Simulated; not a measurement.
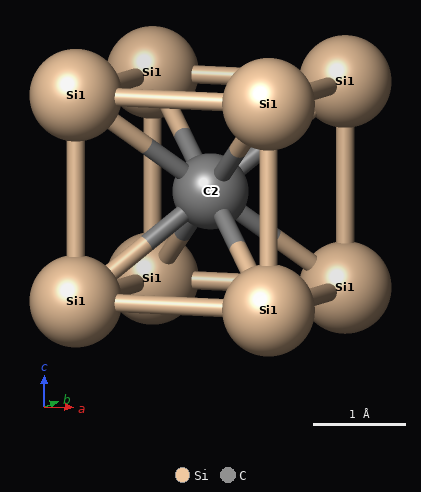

*The input geometry (ball-and-stick view of the cell of the calculation, seen slightly off an axis; atoms are numbered from 1 in the order of the input).*

Near neighbours in the crystal (not all of them lie inside the picture): Si has 8 C at 1.97 Å and 6 Si at 2.28 Å; C has 8 Si at 1.97 Å.

## Single-point calculation of SiC

System: SiC (Pm-3m, 2 atoms in the cell).
Method: DFT, PBE, PAW with the program's default frozen-core files, scalar-relativistic, no spin polarisation.

Its volume is 0.64 times that of the source entry. It belongs to a series of runs on one base structure; here: volume scaled by 0.64, PAW files. Figures and captions count atoms from 1; the log counts them from 0 in places.

Input file
```yaml
crystal:
  lattice:
    - [2.2757405122, 0.0, 0.0]
    - [0.0, 2.2757405122, 0.0]
    - [0.0, 0.0, 2.2757405122]
  atoms:
    - { symbol: Si, position: [0.0, 0.0, 0.0] }
    - { symbol: C, position: [0.5, 0.5, 0.5] }
kpoints:
  mp_grid: { grid: [14, 14, 14] }
scf:
  occupations: { method: fermi_dirac, width: 0.08 }
hamiltonian:
  xc: pbe
  pseudopotentials: { kind: paw }
output:
  forces: true
  stress: true
  eigenvalues: true
  populations: true
  write_density: true
  write_potential: true
  elf: true
  volumetric_format: npy
```

Run as:
```bash
dft run input.yaml --threads 1 --pin off --max-ram 2048MiB --backend cpu --events-out ev --progress --plain --runs-dir out
```

Log
```
Engine: dft, x86_64-unknown-linux-gnu
Pseudopotentials: kind: paw
Pseudopotential: Si, paw, valence charge 4, recommended cutoff 420 eV (normal), Si.paw
Pseudopotential: C, paw, valence charge 4, recommended cutoff 420 eV (normal), C.paw
Functional definition: PBE
  parameter kappa = 0.804
  parameter beta = 0.06672455060314922
  exchange = pbe_x(kappa = kappa, mu = beta*pi^2/3)
  correlation = pbe_c(beta = beta)
Crystal: 2 atoms, lattice volume = 11.786 Å³
Basis set: ecut = 420 eV, 251 PW (Γ), exchange–correlation on 32×32×32 points (8 copies of the dense FFT grid, shifted against one another)
Bands: 8, of which v1, the nominal top of the filled ones, is band 4 counted from 1 (3 counted from 0)
Symmetry: 48 space group operations
Space group: Pm-3m (ITA 221), of the structure as read, at distance tolerance 2.3e-5 Å
k-points: 120 of 2744
Non-local potential: Si, projectors of the file, l = 0: 2, l = 1: 2, l = 2: 2
Non-local potential: C, projectors of the file, l = 0: 2, l = 1: 2, l = 2: 1
PAW form: soft (Blöchl's): semilocal exchange-correlation on the pseudo side does not see the compensation charge
PAW one-centre angular grid: Si, 110 points (default); XC on 64 Gauss nodes
PAW one-centre angular grid: C, 110 points (default); XC on 64 Gauss nodes
Initial density: superposition of atomic densities (neutral atoms: chi_scale 0, normalization atom), corrected by the library's trained network
Initial wavefunctions: pseudopotential atomic-orbital guess
Functional: x = pbe(κ = 0.804, μ = 0.2195149727645171), c = pbe(β = 0.06672455060314922)
SCF iter   1: F=—  HF=-880.243107 eV  |F-HF|=—  |Δ(HF+E_count)|=         —  Δρ=3.14e-2  dr2=1.26e-1  ethr=1.77e-3  ⟨swp⟩=5.6  Hψ=7526  notcnv=0
preconditioner: auto → none  [metal: Δε(μ)=0.091 eV  Ē_g=17.575 eV  σ=0.080 eV  W_gap=0.27  n_scr=0 (ndim 8)  ℏωp=30.6 eV  f_vac=0.000  D(μ)=0.54/eV (n_scr^D=6)]
SCF iter   2: F=—  HF=-880.203654 eV  |F-HF|=—  |Δ(HF+E_count)|=   3.95e-2  Δρ=8.56e-3  dr2=5.21e-3  ethr=1.57e-3  ⟨swp⟩=2.1  Hψ=2382  notcnv=0
SCF iter   3: F=—  HF=-880.202166 eV  |F-HF|=—  |Δ(HF+E_count)|=   1.49e-3  Δρ=2.91e-3  dr2=4.46e-4  ethr=6.51e-5  ⟨swp⟩=2.3  Hψ=1424  notcnv=0
SCF iter   4: F=—  HF=-880.202100 eV  |F-HF|=—  |Δ(HF+E_count)|=   6.54e-5  Δρ=3.06e-4  dr2=5.88e-6  ethr=5.58e-6  ⟨swp⟩=2.0  Hψ=1321  notcnv=0
SCF iter   5: F=—  HF=-880.202083 eV  |F-HF|=—  |Δ(HF+E_count)|=   1.73e-5  Δρ=3.53e-5  dr2=1.24e-7  ethr=7.35e-8  ⟨swp⟩=2.5  Hψ=1425  notcnv=0
SCF iter   6: F=-880.202083 eV  HF=-880.202083 eV  |F-HF|=3.39e-11  |Δ(HF+E_count)|=   1.73e-8  Δρ=2.18e-6  dr2=3.08e-10  ethr=1.25e-9  ⟨swp⟩=8.1  Hψ=6061  notcnv=0
SCF 1 converged in 6 iterations: F = -880.202083 eV  dr2 = 3.08e-10
  greatest PAW one-centre occupation: 0.733 electrons in one spin orbital (limit 2), on the C atom at site 1 (counted from 0), in its partial waves of l = 0
```

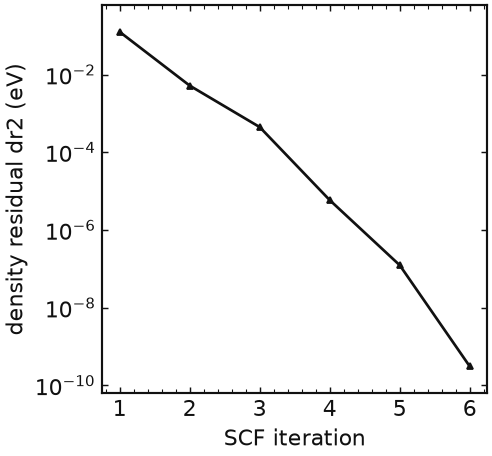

*Convergence of the self-consistent field: density residual dr2 against the SCF iteration.*

The residual falls at every step.

```
SCF converged after 6 iterations
Free energy (F): -880.202083 eV
Harris-Foulkes:  -880.202083 eV  (|F-HF|=3.39e-11)
Internal energy: -880.187847 eV  (E = F + TS)
E sigma→0 (E₀):  -880.194965 eV
Entropy (-TS):   -0.014236 eV (-7.118 meV/atom)
Fermi energy:    21.139009 eV
--- Per-component energies (eV) ---
  E_band       = 97.759282
  E_kinetic    = 159.135165
  E_local      = -14.100958  (includes V_loc(G=0)·N_el)
  E_nonlocal   = 56.434703
  E_hartree    = 12.972644
  E_xc         = -113.809814
  E_vxc        = -120.317358  (∫ρ·V_xc dr)
  E_paw        = -612.386230  (= ΣΔE_a)
  E_vpaw       = -9.337677  (= ΣTr[D̂ρ^β])
  E_aug_tail   = 0.000013  (compensation charges beyond the density's cutoff)
  E_ewald      = -368.433369
  E_smearing   = -0.014236  (= −TS)
  E_closure    = 0.000000  (closes the sum)
  Σ components = -880.202083   (vs F -880.202083, Δ=0.00e0)
--- Forces (eV/Å), atoms counted from 1 ---
  atom   1  Si     0.00000000     0.00000000     0.00000000
  atom   2  C      0.00000000    -0.00000000     0.00000000
  max |Σ_I F_I| component: 3.29e-30 eV/Å
--- Stress (GPa, compression-positive) ---
      201.596807       0.000000       0.000000
        0.000000     201.596807       0.000000
        0.000000       0.000000     201.596807
  P = ⅓ Tr σ = 201.5968 GPa (2015.968 kbar)
--- Band table (eV; the first three rows and the last of 120) ---
  k-point 0: bands = ["-2.1023", "19.4508", "19.4508", "19.4508", "24.9275", "24.9275", "29.6067", "41.6210"]
  k-point 1: bands = ["-1.9713", "18.1333", "19.5407", "19.5407", "25.0632", "26.1164", "29.8971", "40.9541"]
  k-point 2: bands = ["-1.5793", "15.6861", "19.8042", "19.8042", "25.4676", "27.8541", "31.0007", "39.3331"]
  k-point 119: bands = ["13.5716", "13.5716", "13.5716", "14.9848", "18.8682", "18.8682", "18.8682", "27.7736"]
--- Löwdin populations: 2 sites ---
  site symbol       q [e]
     0     Si      2.9790
     1      C      4.8225
  spilling = 0.024815 (of n_electrons = 8.000000)
```

File populations.tsv
```
# site	symbol	l	j	q
# orbitals = lowdin
# n_electrons = 8.000000
# spilling = 0.024815
0	Si	0_3S	-	0.876315
0	Si	1_3P	-	2.102714
1	C	0_2S	-	1.360056
1	C	1_2P	-	3.462397
```

File rho_z.tsv
```
# z_ang	rho[e/angstrom^3]
# format = dft-planar-average/11
# lattice	2.275740512	0.000000000	0.000000000
# lattice	0.000000000	2.275740512	0.000000000
# lattice	0.000000000	0.000000000	2.275740512
# sites	2
# site	14	0.000000000	0.000000000	0.000000000
# site	6	1.137870256	1.137870256	1.137870256
0.000000	4.366931e-1
0.142234	4.569674e-1
0.284468	5.144134e-1
0.426701	5.994949e-1
0.568935	6.965044e-1
0.711169	7.848252e-1
0.853403	8.456745e-1
0.995636	8.737870e-1
1.137870	8.802714e-1
1.280104	8.737870e-1
1.422338	8.456745e-1
1.564572	7.848252e-1
1.706805	6.965044e-1
1.849039	5.994949e-1
1.991273	5.144134e-1
2.133507	4.569674e-1
```

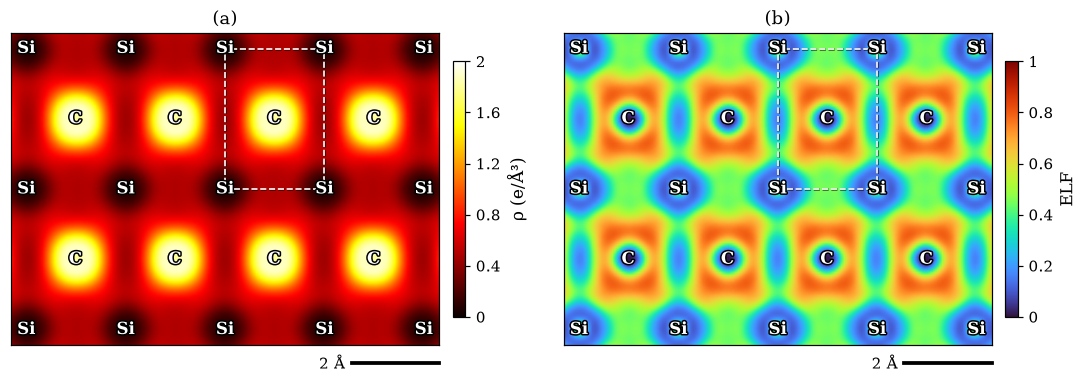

*(a) valence electron density; (b) ELF on the (110) plane of the conventional cell.*

Si–Si (2.28 Å): the density is about 0.5 e/Å³ at the midpoint, a local maximum along the line; the ELF is about 0.45 at the midpoint. Away from the nuclei the density in this plane falls to 0.45 e/Å³ at its lowest. The fields are those of the smooth PAW valence density.

Summary

```tsv
quantity	value
outcome	converged
space group (tolerance 0.01 Å)	Pm-3m (221)
electrons treated	8
free energy	−880.2021 eV
Fermi energy	21.139 eV
pressure	201.60 GPa
largest force (length of the vector)	under 0.001 eV/Å
hardware	1 thread of Intel Xeon (Granite Rapids), 64 GiB of memory available, shared host
wall time	0.79 s
peak memory	0.34 GiB
```

Remarks

The cell is under a pressure of 202 GPa at this level, so it is not at its equilibrium volume.
